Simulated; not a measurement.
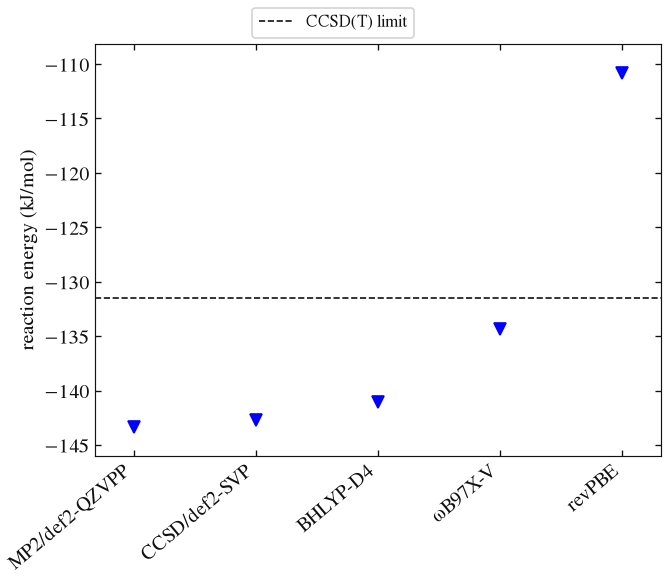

Electronic reaction energy of AlBSiH₆ ([BH2][AlH][SiH3]) + H₂O (O) → AlBH₄O ([BH2][AlH][OH]) + SiH₄ ([SiH4]) (SMILES in brackets) at several levels (functionals in def2-TZVPP unless a basis is named), isolated molecules at PBE0-D4 triple-zeta geometries, minima by their frequencies, no zero-point or thermal terms. The line is frozen-core CCSD(T) at the basis limit (MP2 extrapolated from triple and quadruple zeta, plus CCSD(T) less MP2 in a smaller set). No dispersion term is added to revPBE. The distance of MP2/def2-QZVPP and CCSD/def2-SVP to the limit includes basis error.

What do zero-point energy and temperature add?

Zero-point change −2.1 kJ/mol; at 298.15 K and 1 bar the CCSD(T) limit plus thermal terms gives an enthalpy of reaction of −137.1 and a free energy of −128.4 kJ/mol (harmonic PBE0-D4 modes, ideal gas).

Give the values.

```
         level  kJ/mol  less CCSD(T) limit
MP2/def2-QZVPP  −143.4               −11.9
 CCSD/def2-SVP  −142.7               −11.1
      BHLYP-D4  −141.0                −9.5
       ωB97X-V  −134.4                −2.8
        revPBE  −110.8                20.7
 CCSD(T) limit  −131.5                 0.0
```
